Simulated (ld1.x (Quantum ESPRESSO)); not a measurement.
**Pseudopotential generation for Cd: ultrasoft, PBE**

Task: generate the file, and judge it by its errors in other configurations, its logarithmic derivatives, its ghosts and its cutoff.

Program: ld1.x (Quantum ESPRESSO) 7.5. Reference atom: PBE, scalar-relativistic, spherical and spin-unpolarised. All values are calculated.

**1. The design**

The settings as typed:

- element: cadmium (Cd, Z = 48)
- type: ultrasoft
- frozen core: [Ar] 3d10 4s2
- valence charge: 18
- reference configuration: 4p6 4d10 5s2 5p0
- partial waves: 5s (bound): rcut 2.35, rcutus 2.70 bohr; 5s channel at 1.65 Ry: rcut 2.35, rcutus 2.70 bohr; 4p (bound): rcut 1.30, rcutus 1.45 bohr; 5p (bound, empty): rcut 1.30, rcutus 1.45 bohr; 4d (bound): rcut 1.60, rcutus 1.95 bohr; 4d channel at 3 Ry: rcut 1.60, rcutus 1.95 bohr
- local potential: all-electron potential smoothed inside 1.15 bohr (lloc = -1)
- core correction: not asked for
- augmentation charge: PSQ, inside the norm-conserving radii

The nodes and maxima of the atom's own shells, from an earlier all-electron run, set the scale for the radii.

All-electron outer shells of the reference configuration (PBE, scalar-relativistic, ld1.x):

```tsv
shell	level (eV)	outermost node (bohr)	outermost maximum (bohr)
3d	-393.64	–	0.27
4s	-105.92	0.43	0.79
4p	-66.97	0.43	0.84
4d	-11.73	0.42	0.98
5s	-5.66	1.07	2.35
5p	-1.18	1.20	3.33
```

**2. The generation run**

Contents of Cd.in:

```
 &input
   title='Cd', zed=48., rel=1, dft='PBE', iswitch=3,
   config='[Kr] 4d10 5s2 5p0',
   nld=3, rlderiv=2.95, eminld=-7.0, emaxld=5.0, deld=0.02
 /
 &inputp
   pseudotype=3, tm=.true., lloc=-1, rcloc=1.15,
   nlcc=.false.,
   which_augfun='PSQ', rmatch_augfun_nc=.true.,
   file_pseudopw='Cd.UPF', file_wfcaegen='ae.wfc', file_wfcncgen='nc.wfc', file_beta='beta', file_chi='chi', file_wfcusgen='us.wfc'
 /
6
5S  1  0   2.00   0.00  2.35  2.70  0.0
5S  1  0   0.00   1.65  2.35  2.70  0.0
4P  2  1   6.00   0.00  1.30  1.45  0.0
5P  3  1   0.00   0.00  1.30  1.45  0.0
4D  3  2  10.00   0.00  1.60  1.95  0.0
4D  3  2   0.00   3.00  1.60  1.95  0.0
 &test
   configts(1)='4p6 4d10 5s2 5p0'
 /
```

Started as:

```
$ ld1.x < Cd.in > Cd.out
```

Output in Cd.out (without the banner and most projector matrices):

```text
     Program LD1 v.7.5
     --------------------------- All-electron run ----------------------------

     Cd
     scalar relativistic calculation

     atomic number is 48.00
     dft =PBE   lsd =0 sic =0 latt =0  beta=0.20 tr2=1.0E-14
     Exchange-correlation= PBE
                           (   1   4   3   4   0   0   0)
     mesh =1239 r(mesh) =  99.86297 a.u. xmin = -7.00 dx = 0.01250
     1 Ry =  13.60569312 eV, c = 137.03599908

     n l     nl                  e(Ry)          e(Ha)          e(eV)
     1 0     1S 1( 2.00)     -1949.6083      -974.8042    -26525.7728
     2 0     2S 1( 2.00)      -289.4416      -144.7208     -3938.0529
     2 1     2P 1( 6.00)      -259.7080      -129.8540     -3533.5072
     3 0     3S 1( 2.00)       -53.9458       -26.9729      -733.9697
     3 1     3P 1( 6.00)       -44.1926       -22.0963      -601.2706
     4 0     4S 1( 2.00)        -7.7848        -3.8924      -105.9175
     4 1     4P 1( 6.00)        -4.9220        -2.4610       -66.9671
     3 2     3D 1(10.00)       -28.9318       -14.4659      -393.6377
     4 2     4D 1(10.00)        -0.8624        -0.4312       -11.7329
     5 0     5S 1( 2.00)        -0.4159        -0.2080        -5.6592
     5 1     5P 1( 0.00)        -0.0870        -0.0435        -1.1835

     final scf error:  7.0E-15 reached in  26 iterations

     Etot =  -11189.313619 Ry,   -5594.656809 Ha, -152238.367353 eV

     Ekin =   11643.488319 Ry,    5821.744159 Ha,  158417.728944 eV
     Encl =  -27054.241347 Ry,  -13527.120673 Ha, -368091.705440 eV
     Eh   =    4530.042769 Ry,    2265.021385 Ha,   61634.371750 eV
     Exc  =    -308.603360 Ry,    -154.301680 Ha,   -4198.762607 eV

     normalization and overlap integrals

     s(1S/1S) =  1.000000  <r> =   0.0304  <r2> =    0.0012  r(max) =   0.0196
     s(2S/2S) =  1.000000  <r> =   0.1317  <r2> =    0.0204  r(max) =   0.1112
     s(2P/2P) =  1.000000  <r> =   0.1149  <r2> =    0.0161  r(max) =   0.0888
     s(3S/3S) =  1.000000  <r> =   0.3583  <r2> =    0.1468  r(max) =   0.3259
     s(3P/3P) =  1.000000  <r> =   0.3571  <r2> =    0.1480  r(max) =   0.3178
     s(4S/4S) =  1.000000  <r> =   0.8791  <r2> =    0.8757  r(max) =   0.7916
     s(4P/4P) =  1.000000  <r> =   0.9602  <r2> =    1.0567  r(max) =   0.8427
     s(3D/3D) =  1.000000  <r> =   0.3347  <r2> =    0.1333  r(max) =   0.2668
     s(4D/4D) =  1.000000  <r> =   1.2895  <r2> =    2.0329  r(max) =   0.9790
     s(5S/5S) =  1.000000  <r> =   2.8995  <r2> =    9.7602  r(max) =   2.3486
     s(5P/5P) =  1.000000  <r> =   4.5624  <r2> =   25.1869  r(max) =   3.3328

     ------------------------ End of All-electron run ------------------------

     --------------------- Generating US pseudopotential ---------------------

      Generating local potential from pseudized AE potential:
      Matching radius rcloc =   1.1500

      Local pseudo, rcloc= 1.137 Estimated cut-off energy=    19.54 Ry
      Wfc-us  5S rcutus= 2.729  Estimated cut-off energy=     6.25 Ry
      Wfc-us  5S rcutus= 2.729  Estimated cut-off energy=    12.12 Ry
      Wfc-us  4P rcutus= 1.461  Estimated cut-off energy=    39.73 Ry
      Wfc-us  5P rcutus= 1.461  Estimated cut-off energy=    72.21 Ry
      Wfc-us  4D rcutus= 1.972  Estimated cut-off energy=    30.53 Ry
      Wfc-us  4D rcutus= 1.972  Estimated cut-off energy=    26.46 Ry

     Q pseudized with Bessel functions
     Expected ecutrho=     262.7462 due to l1=  1   l2=  2

     ------------------- End of pseudopotential generation -------------------

     [... the all-electron block is printed once more ...]


     Computing logarithmic derivative in   2.95964
     Computing logarithmic derivative in   2.95964
     Computing the partial wave expansion
     R is outside the sphere for l=    0 j= 0.00
     R is outside the sphere for l=    0 j= 0.00
     R is outside the sphere for l=    1 j= 0.00
     R is outside the sphere for l=    1 j= 0.00
     R is outside the sphere for l=    2 j= 0.00
     R is outside the sphere for l=    2 j= 0.00

     ---------------------- Testing the pseudopotential ----------------------

     Cd
     scalar relativistic calculation

     atomic number is 48.00   valence charge is 18.00
     dft =PBE   lsd =0 sic =0 latt =0  beta=0.20 tr2=1.0E-14
     mesh =1239 r(mesh) =  99.86297 xmin = -7.00 dx = 0.01250

     n l     nl             e AE (Ry)        e PS (Ry)    De AE-PS (Ry)
     2 1     4P   1( 6.00)       -4.92199       -4.92199       -0.00000
     3 2     4D   1(10.00)       -0.86235       -0.86235        0.00000
     1 0     5S   1( 2.00)       -0.41595       -0.41595        0.00000
     3 1     5P   1( 0.00)       -0.08698       -0.08698       -0.00000

     eps = 1.1E-15  iter =  4

     Etot =  -11189.313619 Ry,   -5594.656809 Ha, -152238.367353 eV
     Etotps =  -258.639175 Ry,    -129.319587 Ha,   -3518.965243 eV

     Ekin =      65.337220 Ry,      32.668610 Ha,     888.958165 eV
     Encl =    -607.094787 Ry,    -303.547394 Ha,   -8259.945369 eV
     Ehrt =     227.367104 Ry,     113.683552 Ha,    3093.487042 eV
     Ecxc =     -25.410856 Ry,     -12.705428 Ha,    -345.732303 eV
     Epseu=      81.162144 Ry,      40.581072 Ha,    1104.267223 eV

     ---------------------- End of pseudopotential test ----------------------
```

Run time: 3.9 s. Hardware: 1 thread, shared host. This counts the later configuration tests of the new file too.

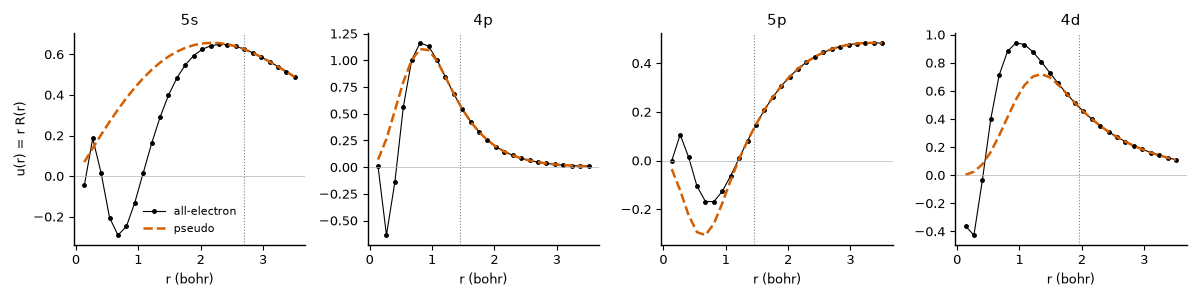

Bound waves of the atom and their pseudo partners (5s, 4p, 5p, 4d), with the matching radii dotted. The curves join 26 sampled radii, too few to resolve the innermost nodes.

**3. Testing the new file in other configurations**

Contents of Cd.test.in:

```
 &input
   title='Cd', zed=48., rel=1, dft='PBE', iswitch=2,
   config='[Kr] 4d10 5s2 5p0'
 /
 &test
   file_pseudo='Cd.UPF', nconf=8,
   configts(1)='4p6 4d10 5s2 5p0',
   configts(2)='4p6 4d10 5s1 5p0',
   configts(3)='4p6 4d10 5s0 5p0',
   configts(4)='4p6 4d9 5s0 5p0',
   configts(5)='4p6 4d8 5s0 5p0',
   configts(6)='4p6 4d9 5s2 5p1',
   configts(7)='4p5 4d10 5s2 5p0',
   configts(8)='4p6 4d9 5s2 5p0'
 /
```

Started as:

```
$ ld1.x < Cd.test.in > Cd.test.out
```

Cd.test.out, the pseudopotential blocks:

```text
     ---------------------- Testing the pseudopotential ----------------------

     Cd
     scalar relativistic calculation

     atomic number is 48.00   valence charge is 18.00
     dft =PBE   lsd =0 sic =0 latt =0  beta=0.20 tr2=1.0E-14
     mesh =1239 r(mesh) =  99.86297 xmin = -7.00 dx = 0.01250

     n l     nl             e AE (Ry)        e PS (Ry)    De AE-PS (Ry)
     2 1     4P   1( 6.00)       -4.92199       -4.92199       -0.00000
     3 2     4D   1(10.00)       -0.86235       -0.86235        0.00000
     1 0     5S   1( 2.00)       -0.41595       -0.41595        0.00000
     3 1     5P   1( 0.00)       -0.08698       -0.08698       -0.00000

     eps = 1.1E-15  iter =  4

     Etot =  -11189.313619 Ry,   -5594.656809 Ha, -152238.367353 eV
     Etotps =  -258.639175 Ry,    -129.319587 Ha,   -3518.965243 eV

     Ekin =      65.337220 Ry,      32.668610 Ha,     888.958165 eV
     Encl =    -607.094787 Ry,    -303.547394 Ha,   -8259.945369 eV
     Ehrt =     227.367104 Ry,     113.683552 Ha,    3093.487042 eV
     Ecxc =     -25.410856 Ry,     -12.705428 Ha,    -345.732303 eV
     Epseu=      81.162144 Ry,      40.581072 Ha,    1104.267223 eV

     ---------------------- End of pseudopotential test ----------------------

     ---------------------- Testing the pseudopotential ----------------------

     Cd
     scalar relativistic calculation

     atomic number is 48.00   valence charge is 18.00
     dft =PBE   lsd =0 sic =0 latt =0  beta=0.20 tr2=1.0E-14
     mesh =1239 r(mesh) =  99.86297 xmin = -7.00 dx = 0.01250

     n l     nl             e AE (Ry)        e PS (Ry)    De AE-PS (Ry)
     2 1     4P   1( 6.00)       -5.57265       -5.56920       -0.00345
     3 2     4D   1(10.00)       -1.50745       -1.50596       -0.00149
     1 0     5S   1( 1.00)       -0.95974       -0.96078        0.00104
     3 1     5P   1( 0.00)       -0.54202       -0.54209        0.00007

     eps = 1.8E-15  iter = 14

     Etot =  -11188.632128 Ry,   -5594.316064 Ha, -152229.095196 eV
     Etotps =  -257.957153 Ry,    -128.978577 Ha,   -3509.685864 eV
     dEtot_ae =       0.681491 Ry
     dEtot_ps =       0.682022 Ry,   Delta E=      -0.000531 Ry

     Ekin =      65.218927 Ry,      32.609463 Ha,     887.348706 eV
     Encl =    -595.770668 Ry,    -297.885334 Ha,   -8105.872876 eV
     Ehrt =     216.105910 Ry,     108.052955 Ha,    2940.270699 eV
     Ecxc =     -24.994914 Ry,     -12.497457 Ha,    -340.073133 eV
     Epseu=      81.483591 Ry,      40.741796 Ha,    1108.640740 eV

     ---------------------- End of pseudopotential test ----------------------

     ---------------------- Testing the pseudopotential ----------------------

     Cd
     scalar relativistic calculation

     atomic number is 48.00   valence charge is 18.00
     dft =PBE   lsd =0 sic =0 latt =0  beta=0.20 tr2=1.0E-14
     mesh =1239 r(mesh) =  99.86297 xmin = -7.00 dx = 0.01250

     n l     nl             e AE (Ry)        e PS (Ry)    De AE-PS (Ry)
     2 1     4P   1( 6.00)       -6.31349       -6.30464       -0.00885  !
     3 2     4D   1(10.00)       -2.23756       -2.23391       -0.00365
     1 0     5S   1( 0.00)       -1.56658       -1.57030        0.00372
     3 1     5P   1( 0.00)       -1.07267       -1.07370        0.00103

     eps = 8.3E-16  iter = 14

     Etot =  -11187.373385 Ry,   -5593.686692 Ha, -152211.969123 eV
     Etotps =  -256.695988 Ry,    -128.347994 Ha,   -3492.526845 eV
     dEtot_ae =       1.940234 Ry
     dEtot_ps =       1.943186 Ry,   Delta E=      -0.002952 Ry

     Ekin =      64.931217 Ry,      32.465609 Ha,     883.434215 eV
     Encl =    -582.998794 Ry,    -291.499397 Ha,   -7932.102683 eV
     Ehrt =     203.975835 Ry,     101.987918 Ha,    2775.232617 eV
     Ecxc =     -24.538988 Ry,     -12.269494 Ha,    -333.869937 eV
     Epseu=      81.934741 Ry,      40.967371 Ha,    1114.778942 eV

     ---------------------- End of pseudopotential test ----------------------

     ---------------------- Testing the pseudopotential ----------------------

     Cd
     scalar relativistic calculation

     atomic number is 48.00   valence charge is 18.00
     dft =PBE   lsd =0 sic =0 latt =0  beta=0.20 tr2=1.0E-14
     mesh =1239 r(mesh) =  99.86297 xmin = -7.00 dx = 0.01250

     n l     nl             e AE (Ry)        e PS (Ry)    De AE-PS (Ry)
     2 1     4P   1( 6.00)       -7.51668       -7.50352       -0.01316  !
     3 2     4D   1( 9.00)       -3.36791       -3.36037       -0.00754  !
     1 0     5S   1( 0.00)       -2.37125       -2.37005       -0.00119
     3 1     5P   1( 0.00)       -1.77919       -1.77976        0.00057

     eps = 1.2E-15  iter =  9

     Etot =  -11184.579779 Ry,   -5592.289889 Ha, -152173.960183 eV
     Etotps =  -253.907543 Ry,    -126.953772 Ha,   -3454.588114 eV
     dEtot_ae =       4.733840 Ry
     dEtot_ps =       4.731632 Ry,   Delta E=       0.002208 Ry

     Ekin =      63.324026 Ry,      31.662013 Ha,     861.567258 eV
     Encl =    -560.464865 Ry,    -280.232432 Ha,   -7625.512953 eV
     Ehrt =     185.725939 Ry,      92.862970 Ha,    2526.930137 eV
     Ecxc =     -23.365043 Ry,     -11.682521 Ha,    -317.897603 eV
     Epseu=      80.872399 Ry,      40.436200 Ha,    1100.325047 eV

     ---------------------- End of pseudopotential test ----------------------

     ---------------------- Testing the pseudopotential ----------------------

     Cd
     scalar relativistic calculation

     atomic number is 48.00   valence charge is 18.00
     dft =PBE   lsd =0 sic =0 latt =0  beta=0.20 tr2=1.0E-14
     mesh =1239 r(mesh) =  99.86297 xmin = -7.00 dx = 0.01250

     n l     nl             e AE (Ry)        e PS (Ry)    De AE-PS (Ry)
     2 1     4P   1( 6.00)       -8.82086       -8.80298       -0.01788  !
     3 2     4D   1( 8.00)       -4.59522       -4.58327       -0.01195  !
     1 0     5S   1( 0.00)       -3.24650       -3.23410       -0.01239  !
     3 1     5P   1( 0.00)       -2.56540       -2.56420       -0.00120

     eps = 3.2E-15  iter = 12

     Etot =  -11180.606266 Ry,   -5590.303133 Ha, -152119.897787 eV
     Etotps =  -249.943164 Ry,    -124.971582 Ha,   -3400.649991 eV
     dEtot_ae =       8.707353 Ry
     dEtot_ps =       8.696011 Ry,   Delta E=       0.011342 Ry

     Ekin =      61.828543 Ry,      30.914272 Ha,     841.220185 eV
     Encl =    -535.591647 Ry,    -267.795824 Ha,   -7287.095595 eV
     Ehrt =     167.139161 Ry,      83.569580 Ha,    2274.044131 eV
     Ecxc =     -22.063090 Ry,     -11.031545 Ha,    -300.183628 eV
     Epseu=      78.743869 Ry,      39.371934 Ha,    1071.364915 eV

     ---------------------- End of pseudopotential test ----------------------

     ---------------------- Testing the pseudopotential ----------------------

     Cd
     scalar relativistic calculation

     atomic number is 48.00   valence charge is 18.00
     dft =PBE   lsd =0 sic =0 latt =0  beta=0.20 tr2=1.0E-14
     mesh =1239 r(mesh) =  99.86297 xmin = -7.00 dx = 0.01250

     n l     nl             e AE (Ry)        e PS (Ry)    De AE-PS (Ry)
     2 1     4P   1( 6.00)       -5.38927       -5.39359        0.00431
     3 2     4D   1( 9.00)       -1.26867       -1.27095        0.00228
     1 0     5S   1( 2.00)       -0.58792       -0.58573       -0.00219
     3 1     5P   1( 1.00)       -0.18563       -0.18635        0.00072

     eps = 9.0E-16  iter = 12

     Etot =  -11188.384156 Ry,   -5594.192078 Ha, -152225.721371 eV
     Etotps =  -257.708938 Ry,    -128.854469 Ha,   -3506.308728 eV
     dEtot_ae =       0.929463 Ry
     dEtot_ps =       0.930237 Ry,   Delta E=      -0.000774 Ry

     Ekin =      65.754618 Ry,      32.877309 Ha,     894.637154 eV
     Encl =    -597.470063 Ry,    -298.735032 Ha,   -8128.994329 eV
     Ehrt =     220.060363 Ry,     110.030182 Ha,    2994.073768 eV
     Ecxc =     -24.754273 Ry,     -12.377136 Ha,    -336.799040 eV
     Epseu=      78.700417 Ry,      39.350208 Ha,    1070.773719 eV

     ---------------------- End of pseudopotential test ----------------------

     ---------------------- Testing the pseudopotential ----------------------

     Cd
     scalar relativistic calculation

     atomic number is 48.00   valence charge is 18.00
     dft =PBE   lsd =0 sic =0 latt =0  beta=0.20 tr2=1.0E-14
     mesh =1239 r(mesh) =  99.86297 xmin = -7.00 dx = 0.01250

     n l     nl             e AE (Ry)        e PS (Ry)    De AE-PS (Ry)
     2 1     4P   1( 5.00)       -6.02005       -6.02419        0.00414
     3 2     4D   1(10.00)       -1.87129       -1.87647        0.00517  !
     1 0     5S   1( 2.00)       -1.08041       -1.07556       -0.00485
     3 1     5P   1( 0.00)       -0.61638       -0.61662        0.00024

     eps = 4.5E-16  iter = 14

     Etot =  -11183.860025 Ry,   -5591.930012 Ha, -152164.167426 eV
     Etotps =  -253.180368 Ry,    -126.590184 Ha,   -3444.694394 eV
     dEtot_ae =       5.453594 Ry
     dEtot_ps =       5.458807 Ry,   Delta E=      -0.005213 Ry

     Ekin =      61.234631 Ry,      30.617315 Ha,     833.139592 eV
     Encl =    -585.181839 Ry,    -292.590919 Ha,   -7961.804518 eV
     Ehrt =     209.501970 Ry,     104.750985 Ha,    2850.419509 eV
     Ecxc =     -24.251969 Ry,     -12.125984 Ha,    -329.964841 eV
     Epseu=      85.516839 Ry,      42.758419 Ha,    1163.515865 eV

     ---------------------- End of pseudopotential test ----------------------

     ---------------------- Testing the pseudopotential ----------------------

     Cd
     scalar relativistic calculation

     atomic number is 48.00   valence charge is 18.00
     dft =PBE   lsd =0 sic =0 latt =0  beta=0.20 tr2=1.0E-14
     mesh =1239 r(mesh) =  99.86297 xmin = -7.00 dx = 0.01250

     n l     nl             e AE (Ry)        e PS (Ry)    De AE-PS (Ry)
     2 1     4P   1( 6.00)       -5.92836       -5.93363        0.00527  !
     3 2     4D   1( 9.00)       -1.80616       -1.80958        0.00342
     1 0     5S   1( 2.00)       -1.07221       -1.06980       -0.00241
     3 1     5P   1( 0.00)       -0.61331       -0.61398        0.00067

     eps = 3.8E-15  iter = 12

     Etot =  -11187.992505 Ry,   -5593.996252 Ha, -152220.392685 eV
     Etotps =  -257.316429 Ry,    -128.658215 Ha,   -3500.968371 eV
     dEtot_ae =       1.321114 Ry
     dEtot_ps =       1.322746 Ry,   Delta E=      -0.001632 Ry

     Ekin =      64.116389 Ry,      32.058194 Ha,     872.347911 eV
     Encl =    -587.871983 Ry,    -293.935992 Ha,   -7998.405799 eV
     Ehrt =     210.693374 Ry,     105.346687 Ha,    2866.629393 eV
     Ecxc =     -24.412135 Ry,     -12.206068 Ha,    -332.144021 eV
     Epseu=      80.157926 Ry,      40.078963 Ha,    1090.604146 eV

     ---------------------- End of pseudopotential test ----------------------
```

Energies count from the reference configuration 4p6 4d10 5s2 5p0; the error is all-electron less pseudo.

```tsv
valence configuration	charge	ΔE all-electron (eV)	error AE − PS (meV)
4p6 4d10 5s1 5p0	+1	9.272	-7.2
4p6 4d10 5s0 5p0	+2	26.398	-40
4p6 4d9 5s0 5p0	+3	64.407	+30
4p6 4d8 5s0 5p0	+4	118.470	+154
4p6 4d9 5s2 5p1	0	12.646	-11
4p5 4d10 5s2 5p0	+1	74.200	-71
4p6 4d9 5s2 5p0	+1	17.975	-22
```

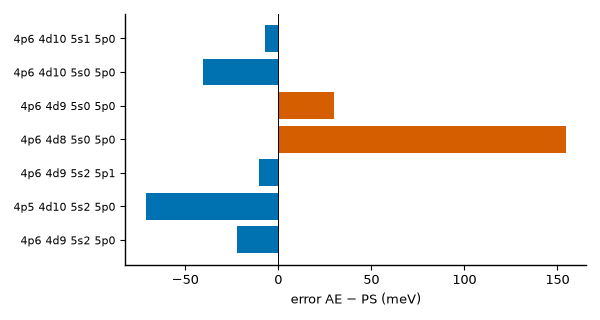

Error of the potential in each test configuration.

**4. Does it scatter like the atom?**

Taken from the files of the generation run. The phase is arctan(r·u′/u) with u = r·R, unwrapped, with energies in Ry. A pole is an energy at which the radial function vanishes at the test radius. The pseudo phase is shifted by a multiple of π to meet the all-electron one at the reference energy. Levels narrower than the energy grid can be missing from the poles. Left out: s, p, where the overlap operator is not positive , so their phases aren't trusted. The last column is the largest difference on the grid between −1 and +1 Ry.

| channel | radius (bohr) | reference (Ry) | poles AE | poles PS | window around the reference with phases within 0.05 rad (Ry) | largest difference near zero (rad) |
| --- | --- | --- | --- | --- | --- | --- |
| d | 2.96 | -0.86 | -0.78, 3.61 | -0.78, 3.61 | the whole range | 0.002 |

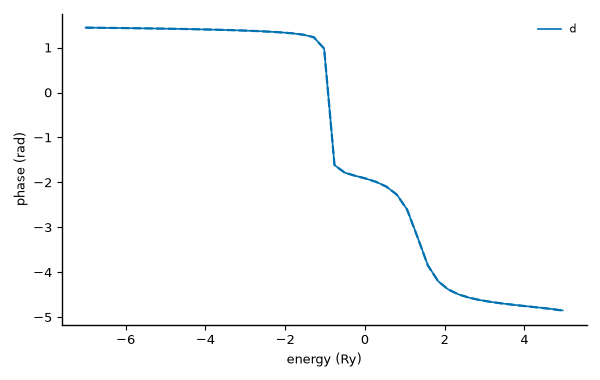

All-electron (solid) and pseudo (dashed) phases against energy.

**5. Plane-wave convergence, by spherical Bessel functions**

This step uses the generator's waves and projectors in a separate script. Basis: spherical Bessel functions vanishing at 20 bohr, q² up to the cutoff; potential fixed at the reference.

No cutoffs are read. The overlap operator is not positive in s, p (lowest eigenvalue -0.441), so the test is not defined there. The ghost test is not conclusive.

**6. What came out**

```
                                                quantity                          value
                                                 cutoffs                 not determined
                                            bound ghosts                 not determined
                            largest test error (AE − PS)  +154 meV, for 4p6 4d8 5s0 5p0
largest phase difference near zero energy, channels read                      0.002 rad
         lowest eigenvalue of the overlap (Bessel basis)                     -0.441 (s)
               density cutoff estimated by the generator                         263 Ry
```

In words: The overlap operator is not positive definite in s, p, so a plane-wave run would break down once the basis is large enough. The worst unpolarised test, 4p6 4d8 5s0 5p0, is off by 154 meV on 118.5 eV; by total energies transferability rates as fair for so large an energy. That test lies far up in energy; among those under 40 eV, nearer to bonding, the largest error is 40 meV. No cutoffs are read. Ghosts could not be judged. Near zero energy the phases of the channels with partial waves that could be evaluated agree within 0.002 rad. These are tests on the free atom; a crystal test is still owed.
